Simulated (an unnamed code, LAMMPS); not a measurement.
# Glassy 77Na2O-23TiO2 (mol %) (66 atoms): cost and accuracy of settings, part 2 of 4

Aim: see how far forces, energy, pressure and gap of glassy 77Na2O-23TiO2 (mol %) (66 atoms) move when the settings change, and what each change costs. A setting counts as converged where the r.m.s. difference of forces stays under 1 % of the r.m.s. force.

unnamed code; Kohn-Sham DFT, PBE, PAW (set soft_2), plane waves.

The cell: 34 Na, 5 Ti and 27 O. The quench rate of 10 K/ps far exceeds what a furnace or splat quench reaches. The network of bonds at the start is that of the classical potential that made the cell. Only the Γ point is sampled, in a cell whose shortest periodic width is 9 Å.

So far. Step 4 (Support functions low): Forces differ from the reference by 1.2 meV/Å r.m.s., 0.13 % of their size, well within a tolerance of 1 %; the energy by -3.4 meV/atom. It took 2 min and 12 cycles; the reference's time can't be set against it, since the two runs asked for unlike analyses.

## (5) Charge +1 (spin polarised)

One electron is taken out with the atoms held, which probes the frontier levels; spin is allowed. Besides, the occupations change to fermi-dirac smearing of 0.025 eV.

This step: Kohn-Sham DFT, PBE, PAW (set soft_2), plane waves (unnamed code).

Input file input.yaml:

```yaml
crystal:
  lattice:
    - [9.33152, 0.0, 0.0]
    - [0.0, 9.33152, 0.0]
    - [0.0, 0.0, 9.33152]
  atoms:
    [... the 66 atom lines of step 3 ...]
total_charge: 1
kpoints:
  mp_grid: { grid: [1, 1, 1] }
hamiltonian:
  xc: pbe
scf:
  occupations: { method: fermi_dirac, width: 0.025 }
output:
  forces: true
  stress: true
  populations: intrinsic
  dos:
    method: { smearing: { sigma: 0.08 } }
    de: 0.1
    projected: { site_lists: { Na: [Na], O: [O], Ti: [Ti] } }
  eigenvalues: true
  write_density: true
  write_potential: true
  volumetric_format: npy
magnetization:
  spin_polarized: true
```

Run with:

```sh
$ dft run input.yaml --threads 4 --pin off --max-ram 8192MiB --backend cpu --events-out ev --progress --plain --runs-dir out
```

Numbers of over 12 decimals in the logs are rounded to 6 here.

The program printed:

```text
band count auto-derived: 335 (N_el = 527.0; filled up to band 264; 330 by the electrons, moments and atoms)
[...]
Crystal: 66 atoms, lattice volume = 812.563 Å³
Basis set: ecut = 420 eV, 15895 PW (Γ), exchange–correlation on 128×128×128 points (8 copies of the dense FFT grid, shifted against one another)
Bands: 335, of which v1, the nominal top of the filled ones, is band 264 counted from 1 (263 counted from 0)
Symmetry: 1 space group operations
[...]
k-points: 1
[...]
SCF iter   1: F=—  HF=-78423.531242 eV  |F-HF|=—  |Δ(HF+E_count)|=         —  Δρ=5.21e-2 (↑5.21e-2 ↓5.21e-2)  dr2=1.22e2  dr2_m=0.00e0  M=0.000 μB ∫|m|=0.000 μB  β_m=0.30  ethr=3.10e-3  ⟨swp⟩=6.0  Hψ=1174  notcnv=0
[...]
spin=Collinear: Resta preconditioning applied to the charge; magnetization (m = ρ↑ − ρ↓) channel mixes plain (no charge-response kernel on spin).
SCF iter   2: F=—  HF=-78405.855171 eV  |F-HF|=—  |Δ(HF+E_count)|=    1.77e1  Δρ=2.97e-2 (↑2.97e-2 ↓2.97e-2)  dr2=3.14e1  dr2_m=0.00e0  M=0.000 μB ∫|m|=0.000 μB  β_m=0.36  ethr=3.10e-3  ⟨swp⟩=3.0  Hψ=569  notcnv=0  defer=65
SCF iter   3: F=—  HF=-78400.600075 eV  |F-HF|=—  |Δ(HF+E_count)|=    5.26e0  Δρ=1.76e-2 (↑1.76e-2 ↓1.76e-2)  dr2=1.27e1  dr2_m=0.00e0  M=0.000 μB ∫|m|=0.000 μB  β_m=0.46  ethr=3.10e-3  ⟨swp⟩=3.0  Hψ=482  notcnv=0  defer=63
[...]
SCF iter  31: F=—  HF=-78397.737750 eV  |F-HF|=—  |Δ(HF+E_count)|=  1.02e-10  Δρ=8.67e-7 (↑1.67e-7 ↓8.67e-7)  dr2=1.08e-8  dr2_m=1.30e-9  M=0.997 μB ∫|m|=1.170 μB  β_m=0.29  ethr=1.43e-12  ⟨swp⟩=5.5  Hψ=2468  notcnv=0
SCF iter  32: F=-78397.737750 eV  HF=-78397.737750 eV  |F-HF|=6.69e-10  |Δ(HF+E_count)|=  1.46e-10  Δρ=2.49e-7 (↑9.21e-8 ↓2.49e-7)  dr2=1.20e-9  dr2_m=9.74e-11  M=0.997 μB ∫|m|=1.170 μB  ethr=1.43e-12  ⟨swp⟩=5.0  Hψ=2414  notcnv=0
SCF 1 converged in 32 iterations: F = -78397.737750 eV  dr2 = 1.20e-9
[...]
SCF converged after 32 iterations
Magnetization: 0.9968 μB (263.9984 up, 263.0016 down)
Absolute magnetization: 1.1710 μB (∫|ρ↑−ρ↓|, with the PAW one-centre terms)
[...]
Per-site moments (μB) at R_I (Å): [(-4.3397702768363446e-5, 0.961396), (0.000409932, 0.898936), (-3.419848927789677e-5, 0.960885), (-0.000112079, 0.886416), (-0.000168875, [...]
Free energy (F): -78397.737750 eV
[...]
Internal energy: -78397.693865 eV  (E = F + TS)
E sigma→0 (E₀):  -78397.715807 eV
Entropy (-TS):   -0.043884 eV (-0.665 meV/atom)
Fermi energy:    5.717483 eV
[...]
Σ components = -78397.737750   (vs F -78397.737750, Δ=0.00e0)
--- Forces (eV/Å), atoms counted from 1 ---
  atom   1  Na     0.17261357     0.33955170     0.65522676
  atom   2  Na    -0.31485512    -0.45809047    -0.62179389
  atom   3  Na     0.43703286    -0.36401991    -0.26695924
  atom   4  Na    -0.07840308    -1.71222677     0.32584866
[...]
atom  66  O      1.90611749    -0.29862993    -1.45104891
  max |Σ_I F_I| component: 1.75e-5 eV/Å
--- Stress (GPa, compression-positive) ---
        8.655623       0.780079       0.709510
        0.780079      12.915668       0.222587
        0.709510       0.222587       8.569165
  P = ⅓ Tr σ = 10.0468 GPa (100.468 kbar)
--- Band table (eV) ---
[...]
--- intrinsic populations: 66 sites ---
  site symbol       q [e]    m [muB]
     0     Na      8.2778    -0.0001
     1     Na      8.2833    -0.0021
     2     Na      8.2754    -0.0002
[...]
65      O      7.0833     0.0083
  spilling = 0.000000 (of n_electrons = 527.000000)
```

Elapsed: 35 s, on 4 threads of Arm Neoverse V2, shared host; peak memory 1.7 GiB.

The program notes that spin was on with no starting moments and the stability of the SCF solution was not settled.

Keys that differ from the reference: magnetization.spin_polarized = true, scf.occupations.method = "fermi_dirac" and total_charge = 1.

Forces differ from the reference by 137 meV/Å r.m.s., 14 % of their size. It took 35 s and 32 cycles; the reference's time can't be set against it, since the two runs asked for unlike analyses. The charged cell sits on a uniform background, and 3 levels, counted over both spins, are partly filled, with a moment of 1.00 μB; smearing, self-interaction or a start without moments can each leave the charge so.

Read from the output:

```yaml
free_energy: -78397.7377 eV
free_energy_per_atom: -1187.8445 eV/atom
scf_cycles: 32
pressure: 10.05 GPa
r_m_s_force_component: 0.9316 eV/Å
longest_force: 4.2 eV/Å
fermi_energy: 5.717 eV
levels_partly_filled_by_over_2_per_cent: 3
total_moment: 0.9968 μB
absolute_moment: 1.171 μB
```

Length of the force by element and coordination:

| element | coordination | atoms | mean length of the force (eV/Å) | spread | least | most |
| --- | --- | --- | --- | --- | --- | --- |
| Na | all | 34 | 0.942 | 0.423 | 0.282 | 2.08 |
| Na | 4 | 21 | 1.04 | 0.433 | 0.405 | 2.08 |
| Na | 5 | 11 | 0.806 | 0.379 | 0.282 | 1.42 |
| Na | 6 | 2 | 0.662 | 0.0341 | 0.628 | 0.697 |
| O | all | 27 | 1.79 | 0.992 | 0.386 | 4.20 |
| O | 5 | 6 | 2.05 | 0.955 | 0.849 | 3.75 |
| O | 6 | 6 | 2.23 | 1.09 | 0.949 | 4.20 |
| O | 7 | 13 | 1.62 | 0.883 | 0.386 | 3.40 |
| O | 9 | 2 | 0.803 | 0.0403 | 0.763 | 0.843 |
| Ti | all | 5 | 2.05 | 0.552 | 1.36 | 2.92 |
| Ti | 4 | 2 | 2.08 | 0.336 | 1.75 | 2.42 |
| Ti | 5 | 2 | 2.14 | 0.781 | 1.36 | 2.92 |
| Ti | 6 | 1 | 1.80 | 0 | 1.80 | 1.80 |

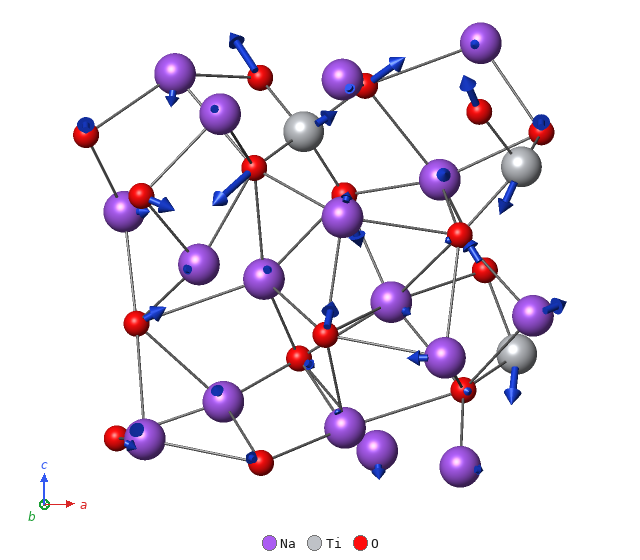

Forces as arrows; the longest in the cell is 4.20 eV/Å. Drawn is a slice 5 Å thick, seen along the normal of the ac plane.

Intrinsic-atomic-orbital charges by element and coordination:

| element | coordination | atoms | mean charge (e) | spread | least | most |
| --- | --- | --- | --- | --- | --- | --- |
| Na | all | 34 | 0.723 | 0.008 | 0.705 | 0.739 |
| Na | 4 | 21 | 0.723 | 0.0081 | 0.705 | 0.736 |
| Na | 5 | 11 | 0.722 | 0.0083 | 0.707 | 0.739 |
| Na | 6 | 2 | 0.720 | 0.0042 | 0.716 | 0.725 |
| O | all | 27 | -1.09 | 0.148 | -1.42 | -0.916 |
| O | 5 | 6 | -0.966 | 0.0341 | -1.01 | -0.921 |
| O | 6 | 6 | -1.06 | 0.148 | -1.36 | -0.916 |
| O | 7 | 13 | -1.12 | 0.103 | -1.36 | -1.03 |
| O | 9 | 2 | -1.41 | 0.0081 | -1.42 | -1.40 |
| Ti | all | 5 | 1.19 | 0.058 | 1.10 | 1.25 |
| Ti | 4 | 2 | 1.12 | 0.0242 | 1.10 | 1.15 |
| Ti | 5 | 2 | 1.22 | 0.0212 | 1.20 | 1.25 |
| Ti | 6 | 1 | 1.25 | 0 | 1.25 | 1.25 |

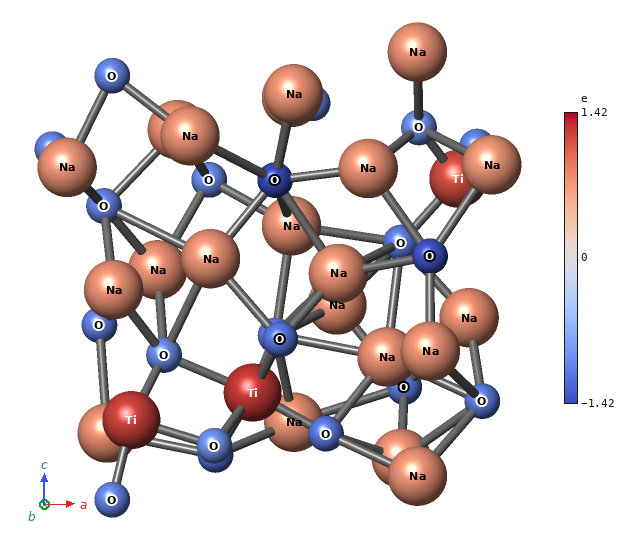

Atoms coloured by intrinsic-atomic-orbital charge. Drawn is a slice 6 Å thick, seen along the normal of the ac plane. Bonds to atoms that aren't drawn are left out.

Magnetic moments by element and coordination:

| element | coordination | atoms | mean moment (μB) | spread | least | most |
| --- | --- | --- | --- | --- | --- | --- |
| Na | all | 34 | 0 | 2.0e-4 | -5.0e-4 | 4.0e-4 |
| Na | 4 | 21 | 0 | 2.0e-4 | -5.0e-4 | 4.0e-4 |
| Na | 5 | 11 | 1.0e-4 | 2.0e-4 | -1.0e-4 | 4.0e-4 |
| Na | 6 | 2 | 0 | 0 | 0 | 0 |
| O | all | 27 | 0.0334 | 0.0351 | -1.0e-4 | 0.107 |
| O | 5 | 6 | 0.0383 | 0.0415 | -1.0e-4 | 0.102 |
| O | 6 | 6 | 0.0323 | 0.0403 | 0 | 0.107 |
| O | 7 | 13 | 0.0363 | 0.0292 | 6.0e-4 | 0.0913 |
| O | 9 | 2 | 0.0028 | 5.0e-4 | 0.0023 | 0.0033 |
| Ti | all | 5 | -0.0055 | 0.0047 | -0.0126 | -2.0e-4 |
| Ti | 4 | 2 | -2.0e-4 | 0 | -2.0e-4 | -2.0e-4 |
| Ti | 5 | 2 | -0.0099 | 0.0027 | -0.0126 | -0.0071 |
| Ti | 6 | 1 | -0.0074 | 0 | -0.0074 | -0.0074 |

Density of states as counts of states in windows of 1 eV (from the Fermi level), total and the larger projections:

| from (eV) | to (eV) | total up | total down | O p | Ti d | Na s |
| --- | --- | --- | --- | --- | --- | --- |
| -14 | -4 | 0.0 | 0.0 | 0.0 | 0.0 | 0.0 |
| -4 | -3 | 13.2 | 12.8 | 18.8 | 4.8 | 2.0 |
| -3 | -2 | 23.0 | 22.4 | 36.8 | 4.8 | 1.9 |
| -2 | -1 | 21.7 | 21.5 | 39.3 | 0.8 | 1.7 |
| -1 | 0 | 23.1 | 23.6 | 44.3 | 0.3 | 0.9 |
| 0 | 1 | 0.0 | 0.6 | 0.6 | 0.0 | 0.0 |
| 1 | 2 | 0.0 | 0.0 | 0.0 | 0.0 | 0.0 |
| 2 | 3 | 1.0 | 1.0 | 0.1 | 0.0 | 1.3 |
| 3 | 4 | 6.5 | 6.4 | 1.6 | 7.8 | 2.5 |
| 4 | 5 | 11.3 | 11.3 | 3.8 | 11.3 | 5.1 |

The curve was stored every 0.10 eV, coarse against its broadening of 0.08 eV, so these counts are rough.

Between -26 and -14 eV lie 258 more states.

The stored curve holds about 419 of the 527 electrons; the rest, give or take the few that broadening carries across the Fermi level, lie in deeper levels below its range.

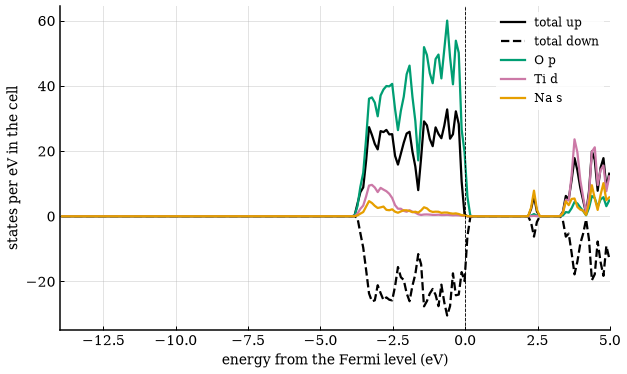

Total and projected density of states, with the broadening of the input. Down spins are drawn downwards.

The levels nearest the highest filled one (over half full), pooled over k-points and spins:

| level less the highest filled one (eV) | occupation |
| --- | --- |
| -0.187 | 1 |
| -0.177 | 1 |
| -0.158 | 0.999 |
| -0.0997 | 0.99 |
| -0.0374 | 0.892 |
| 0 | 0.649 |
| 0.0183 | 0.471 |
| 2.38 | 0 |
| 2.39 | 0 |
| 3.50 | 0 |
| 3.50 | 0 |
| 3.68 | 0 |

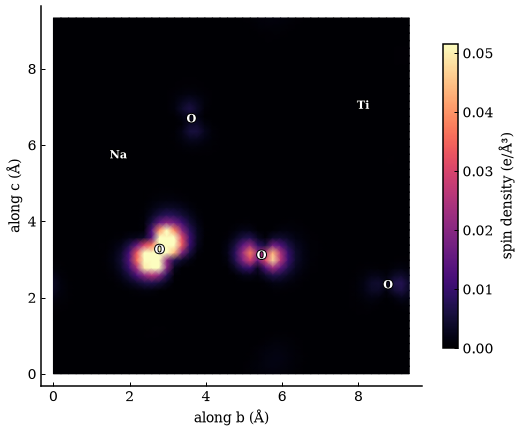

Spin density in the bc plane at fractional x = 0.470, with atoms of Na and Ti and O within 0.2 Å of it.

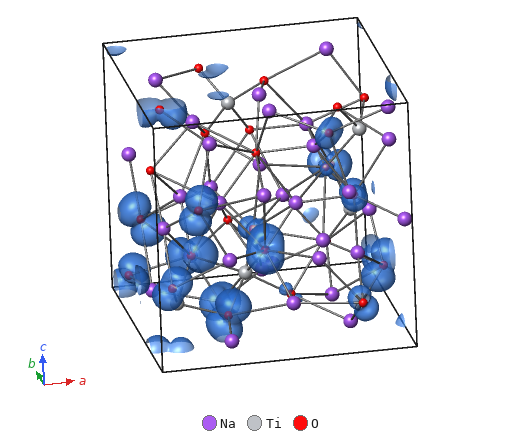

Surface of spin density = 0.01 e/Å³, which holds about 70 % of the integral of its size.

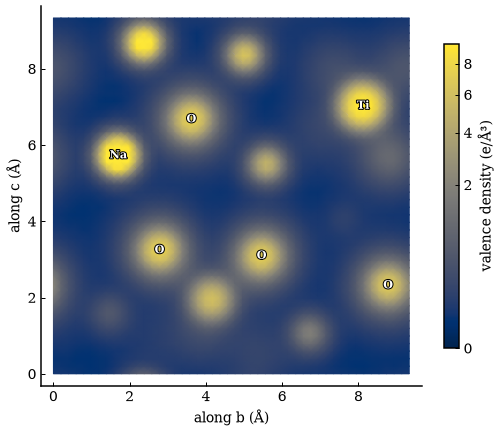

Valence density in the bc plane at fractional x = 0.470, with atoms of Na and Ti and O within 0.2 Å of it. It is the smooth field of the valence electrons, not physical close to the nuclei. The colour scale is stretched toward low values.

## (6) Functional r2SCAN (500 eV)

The meta-GGA r2SCAN uses the kinetic energy density as well as the density and its gradient. Besides, the cutoff goes from 420 to 500 eV.

This step: Kohn-Sham DFT, r2SCAN, PAW (set soft_2), plane waves (unnamed code).

input.yaml, the sections that differ from step 5:

```yaml
hamiltonian:
  xc: r2scan
scf:
  occupations: { method: gaussian, width: 0.025 }
output:
  forces: true
  stress: true
  populations: true
  dos:
    method: { smearing: { sigma: 0.08 } }
    de: 0.1
    projected: { site_lists: { Na: [Na], O: [O], Ti: [Ti] } }
  eigenvalues: true
# crystal, kpoints: as in step 5
# total_charge: removed
# magnetization: removed
```

The program printed:

```text
[...]
Crystal: 66 atoms, lattice volume = 812.563 Å³
Basis set: ecut = 500 eV, 20479 PW (Γ), exchange–correlation on 288×288×288 points (64 copies of the dense FFT grid, shifted against one another)
Bands: 330, of which v1, the nominal top of the filled ones, is band 264 counted from 1 (263 counted from 0)
Symmetry: 1 space group operations
[...]
k-points: 1
[...]
SCF iter   1: F=—  HF=-78530.382473 eV  |F-HF|=—  |Δ(HF+E_count)|=         —  Δρ=1.58e-2  dr2=2.52e0  dr2_τ=1.90e0  ethr=1.77e-3  ⟨swp⟩=6.0  Hψ=1366  notcnv=0
[...]
SCF iter  10: F=—  HF=-78531.157815 eV  |F-HF|=—  |Δ(HF+E_count)|=   2.25e-7  Δρ=6.14e-6  dr2=3.18e-7  dr2_τ=3.84e-8  ethr=1.53e-10  ⟨swp⟩=2.0  Hψ=532  notcnv=0  defer=58
SCF iter  11: F=-78531.157815 eV  HF=-78531.157815 eV  |F-HF|=7.28e-11  |Δ(HF+E_count)|=   1.03e-8  Δρ=1.84e-6  dr2=2.88e-8  dr2_τ=4.06e-9  ethr=1.89e-11  ⟨swp⟩=8.0  Hψ=1388  notcnv=0
SCF 1 converged in 11 iterations: F = -78531.157815 eV  dr2 = 2.88e-8
[...]
SCF converged after 11 iterations
Free energy (F): -78531.157815 eV
[...]
Internal energy: -78531.157815 eV  (E = F + TS)
E sigma→0 (E₀):  -78531.157815 eV
Fermi energy:    6.958397 eV
[...]
Σ components = -78531.157815   (vs F -78531.157815, Δ=0.00e0)
--- Forces (eV/Å), atoms counted from 1 ---
  atom   1  Na     0.18797563     0.25380516     0.57715884
  atom   2  Na    -0.36992296    -0.42331647    -0.44967129
  atom   3  Na     0.49380891    -0.35279209    -0.32903582
  atom   4  Na    -0.16589355    -1.63942909     0.25606729
[...]
atom  66  O      2.13514521    -0.26271827    -1.66106267
  max |Σ_I F_I| component: 2.34e-4 eV/Å
--- Stress (GPa, compression-positive) ---
        4.107134       0.822807       0.889958
        0.822807       8.706043       0.150699
        0.889957       0.150699       4.127558
  P = ⅓ Tr σ = 5.6469 GPa (56.469 kbar)
--- Band table (eV) ---
[...]
--- Löwdin populations: 66 sites ---
  site symbol       q [e]
     0     Na      8.2625
     1     Na      8.2703
     2     Na      8.2596
[...]
65      O      7.0577
  spilling = 0.004856 (of n_electrons = 528.000000)
```

Wall time 30 s (4 threads); peak memory 2.3 GiB; 1.9 min of CPU time.

Forces differ from the reference by 44 meV/Å r.m.s., 4.5 % of their size; the pressure by -3.3 GPa and the gap by +0.55 eV. It took 30 s and 11 cycles; the reference's time can't be set against it, since the two runs asked for unlike analyses.

## (7) Functional RPBE

This functional strengthens the gradient correction of exchange, which tends to weaken binding against PBE.

This step: Kohn-Sham DFT, RPBE, PAW (set soft_2), plane waves (unnamed code).

input.yaml: that of step 6 with these lines changed.

```diff
@@ -10,3 +10,3 @@
 hamiltonian:
-  xc: r2scan
+  xc: rpbe
 scf:
@@ -16,3 +16,3 @@
   stress: true
-  populations: true
+  populations: intrinsic
   dos:
```

The program printed:

```text
[...]
Crystal: 66 atoms, lattice volume = 812.563 Å³
Basis set: ecut = 420 eV, 15895 PW (Γ), exchange–correlation on 128×128×128 points (8 copies of the dense FFT grid, shifted against one another)
Bands: 330, of which v1, the nominal top of the filled ones, is band 264 counted from 1 (263 counted from 0)
Symmetry: 1 space group operations
[...]
k-points: 1
[...]
SCF iter   1: F=—  HF=-78549.157359 eV  |F-HF|=—  |Δ(HF+E_count)|=         —  Δρ=7.47e-3  dr2=5.65e-1  ethr=1.77e-3  ⟨swp⟩=5.0  Hψ=1213  notcnv=0  defer=56
[...]
SCF iter  11: F=—  HF=-78549.030751 eV  |F-HF|=—  |Δ(HF+E_count)|=   3.13e-7  Δρ=4.74e-6  dr2=2.21e-7  ethr=2.33e-10  ⟨swp⟩=2.0  Hψ=532  notcnv=0  defer=58
SCF iter  12: F=-78549.030752 eV  HF=-78549.030751 eV  |F-HF|=1.71e-8  |Δ(HF+E_count)|=   7.36e-8  Δρ=2.27e-6  dr2=4.71e-8  ethr=1.89e-11  ⟨swp⟩=9.0  Hψ=1364  notcnv=0
SCF 1 converged in 12 iterations: F = -78549.030752 eV  dr2 = 4.71e-8
[...]
SCF converged after 12 iterations
Free energy (F): -78549.030752 eV
[...]
Internal energy: -78549.030752 eV  (E = F + TS)
E sigma→0 (E₀):  -78549.030752 eV
Fermi energy:    7.332942 eV
[...]
Σ components = -78549.030752   (vs F -78549.030752, Δ=0.00e0)
--- Forces (eV/Å), atoms counted from 1 ---
  atom   1  Na     0.16683172     0.33230408     0.60381499
  atom   2  Na    -0.38001229    -0.38529976    -0.51514883
  atom   3  Na     0.43655449    -0.36497613    -0.29926352
  atom   4  Na    -0.09381698    -1.73323705     0.25535384
[...]
atom  66  O      2.28886370    -0.31792796    -1.72622277
  max |Σ_I F_I| component: 5.04e-5 eV/Å
--- Stress (GPa, compression-positive) ---
       10.887143       0.845533       0.798059
        0.845533      15.183615       0.302193
        0.798058       0.302193      10.965092
  P = ⅓ Tr σ = 12.3453 GPa (123.453 kbar)
--- Band table (eV) ---
[...]
--- intrinsic populations: 66 sites ---
  site symbol       q [e]
     0     Na      8.2742
     1     Na      8.2834
     2     Na      8.2726
[...]
65      O      7.1163
  spilling = 0.000000 (of n_electrons = 528.000000)
```

Elapsed: 9.9 s, on 4 threads; peak memory 1.1 GiB.

Forces differ from the reference by 49 meV/Å r.m.s., 5.1 % of their size; the pressure by +3.4 GPa and the gap by +0.15 eV.

[end of part 2 of 4]

[Logs are printed without paths, hosts, clocks, repeated set-up lines and the standing remarks that a program may print on its own settings, such as how far it seeks lower states.]

[Hosts, paths, dates, database ids (printed as entryN), source tags and the programs' standing remarks are cut or masked in the printed files.]
